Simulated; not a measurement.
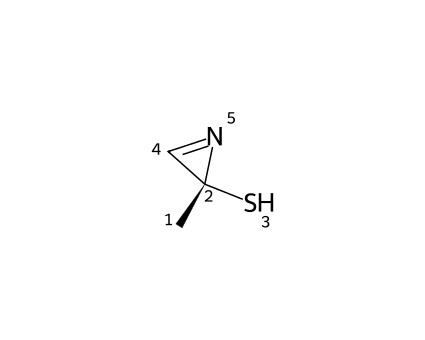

Skeletal drawing with numbered atoms; wedges and dashes mark any stereocentres. The configuration is that of a computed structure (PBE-D4/def2-SVP).

> Assign CIP descriptors.

C2: R.

> Give a SMILES with the stereochemistry.

C[C@@]1(S)C=N1

The calculation behind this (10 atoms in its input) took 15 s (wall time) on 4 threads of Arm Neoverse V2. The host was shared with other jobs. The program was a development build.
